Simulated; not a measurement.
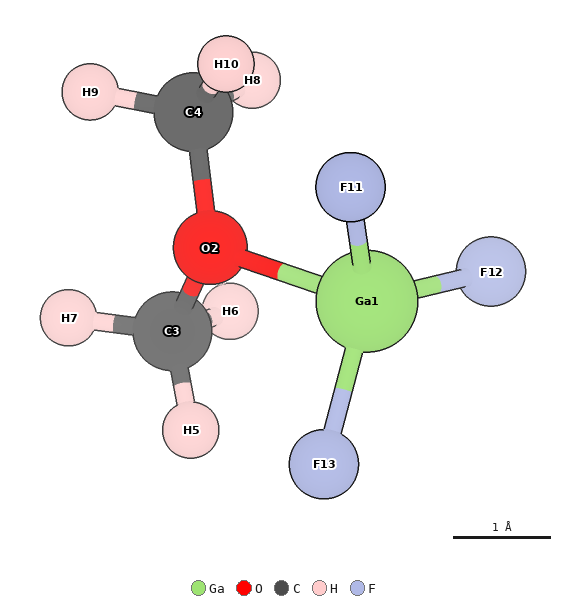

Figure 1. The structure (ball-and-stick view, seen at a tilt; atoms are numbered from 1 in the order of the input). Sticks mark near contacts. Bond lengths as drawn: C–H 1.11 Å, C–O 1.44 Å, F–Ga 1.77 Å and Ga–O 2.04 Å.

# What a change does: single-point calculation on C₂H₆F₃GaO

System: C₂H₆F₃GaO (Ga(OMe2)F3).
Method of run A: RKS PBE0-D4/def2-SVP.

The geometry comes from this level: PBE-D4/def2-SVP. Text and figures count atoms from 1; the logs count them from 0 in places.

The input, run A:
```yaml
crystal:
  periodic: [false, false, false]
  atoms:
    - {symbol: Ga, position_ang: [0.184314, -0.322580, -1.803679]}
    - {symbol: O, position_ang: [0.141478, -0.240529, 0.230840]}
    - {symbol: C, position_ang: [-1.125091, -0.489084, 0.864631]}
    - {symbol: C, position_ang: [0.980210, 0.743981, 0.859294]}
    - {symbol: H, position_ang: [-1.615696, -1.272481, 0.258323]}
    - {symbol: H, position_ang: [-1.743294, 0.433976, 0.878586]}
    - {symbol: H, position_ang: [-0.952884, -0.852929, 1.898578]}
    - {symbol: H, position_ang: [0.477518, 1.734685, 0.873078]}
    - {symbol: H, position_ang: [1.217344, 0.418020, 1.893019]}
    - {symbol: H, position_ang: [1.901121, 0.787436, 0.249341]}
    - {symbol: F, position_ang: [1.942167, -0.272787, -2.001944]}
    - {symbol: F, position_ang: [-0.687270, 1.164030, -2.204879]}
    - {symbol: F, position_ang: [-0.719928, -1.831728, -1.995179]}
basis:
  gaussian: {orbitals: def2-SVP, initial_orbitals: start.molden}
hamiltonian: {xc: pbe0, dispersion: d4}
scf: {omitted_lower_state_checks: [starts]}
output: {orbitals: {seedname: orbitals}}
```

Launched with:
```bash
dft run in.yaml --threads 4 --pin off --events-out ev --progress --plain --max-ram 4787MiB
```

Hardware: 4 threads of Arm Neoverse V2, 23 GiB of memory available, shared host.

Output (run A):
```
Functional definition: PBE0
  parameter a = 0.25
  parameter kappa = 0.804
  parameter beta = 0.06672455060314922
  exchange = (1 - a)*pbe_x(kappa = kappa, mu = beta*pi^2/3) + a*exact_x
  correlation = pbe_c(beta = beta)
these checks for a lower state are left out or cut short: starts
1435 factors; integrals over basis functions are off by at most 1.3e-3 eV
mean field evaluation 1: about -64715.0855 eV, gradient 1.2e1 eV
mean field evaluation 2: about -64715.3533 eV, gradient 1.9e-1 eV
mean field evaluation 4: about -64715.5722 eV, gradient 1.5e-3 eV
mean field -64715.57217342 eV, -2378.2534115827 hartree, gradient 3.3e-5 eV, S^2 0.000000; 0 other end points of the search recorded, 0 dependent functions left out
reference -64715.57220878 eV, -2378.2534128822 hartree; 42, 42 occupied and 104, 104 virtual orbitals, 1435 factors
Total energy: -64715.80859694 eV, -2378.2620999869 hartree
Checks for a lower state left out: starts
```

Run B used a changed input.

The two runs side by side:

```tsv
quantity	run A	run B
outcome	converged	converged
total energy (hartree)	−2378.262100	−2379.061419
HOMO (eV)	−9.64	−9.73
LUMO (eV)	−0.44	−0.93
basis functions	146	342
wall time (shared host)	2.1 s	8.5 s
```

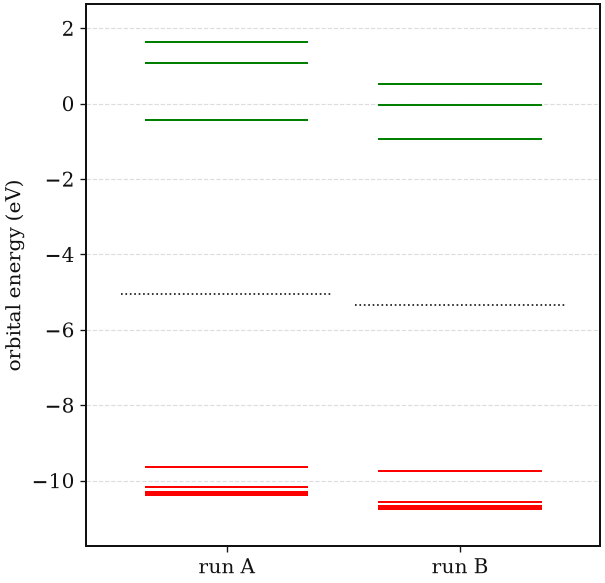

Figure 2. The five highest filled and three lowest empty orbital energies of the two runs; the dotted lines part filled from empty levels. The HOMO–LUMO gap is 9.21 eV in run A and 8.81 eV in run B.

What was changed in the input?

The change (lines with − go, lines with + come):
```diff
-  gaussian: {orbitals: def2-SVP, initial_orbitals: start.molden}
+  gaussian: {orbitals: def2-TZVPD, initial_orbitals: start.molden}
```

The total energy of run B is 501.6 kcal/mol lower, which measures the change of settings and not a stability. The HOMO goes from −9.64 to −9.73 eV. The LUMO goes from −0.44 to −0.93 eV. Diffuse functions give room to the loosely bound empty orbitals, which lowers the LUMO. The basis functions go from 146 to 342. On the same kind of shared host run B took about 4 times as long.

Output (run B):
```
Functional definition: PBE0
  parameter a = 0.25
  parameter kappa = 0.804
  parameter beta = 0.06672455060314922
  exchange = (1 - a)*pbe_x(kappa = kappa, mu = beta*pi^2/3) + a*exact_x
  correlation = pbe_c(beta = beta)
these checks for a lower state are left out or cut short: starts
1853 factors; their error is unknown
mean field evaluation 1: about -64737.0331 eV, gradient 1.1e1 eV
mean field evaluation 2: about -64737.1544 eV, gradient 2.0e-1 eV
mean field evaluation 4: about -64737.3227 eV, gradient 6.2e-4 eV
mean field -64737.32273776 eV, -2379.0527300793 hartree, gradient 2.0e-5 eV, S^2 0.000000; 0 other end points of the search recorded, 0 dependent functions left out
reference -64737.32278692 eV, -2379.0527318860 hartree; 42, 42 occupied and 300, 300 virtual orbitals, 1853 factors
Total energy: -64737.55917508 eV, -2379.0614189906 hartree
Checks for a lower state left out: starts
```
